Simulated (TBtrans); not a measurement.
# Eigenchannels: CO in line between two carbon chains

The transmission of CO in line between two carbon chains is taken apart here into eigenchannels, independent ways through the junction (PBE in SIESTA and TBtrans, DZP basis). They are numbered by size at each energy, so that one number can stand for different waves at different energies. Both spins are treated alike.

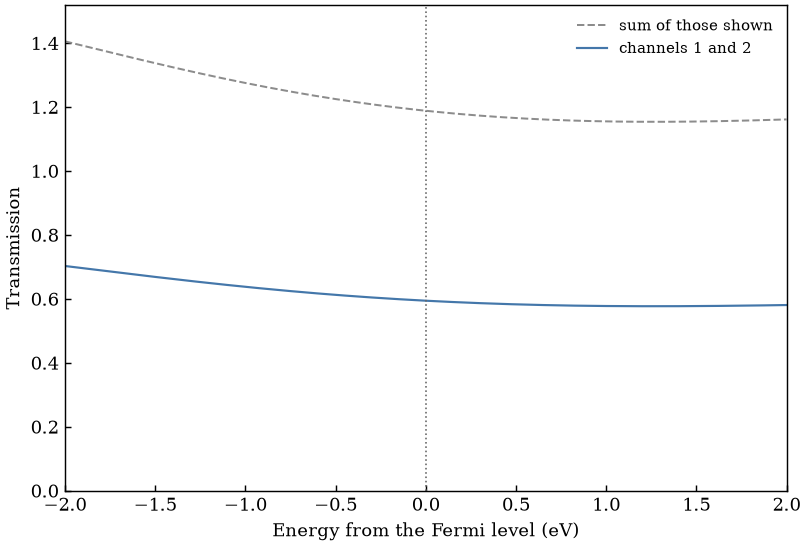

At the Fermi level channel 1, channel 2 and channel 3 pass 0.59, 0.59 and 0.00 of an electron wave for each spin. The leads are straight, evenly spaced chains, which a free chain of such atoms needn't be.

Values given without a source come from calculations.

Run time: 5.2 s on 2 MPI ranks of Intel Xeon Platinum 8375C at 2.90GHz (Ice Lake), shared host (TBtrans, transmission, PBE, C17O, 18 atoms, k-mesh 1×1×2, basis DZP, transverse mesh 1×1). The earlier runs whose files it reads are not counted.
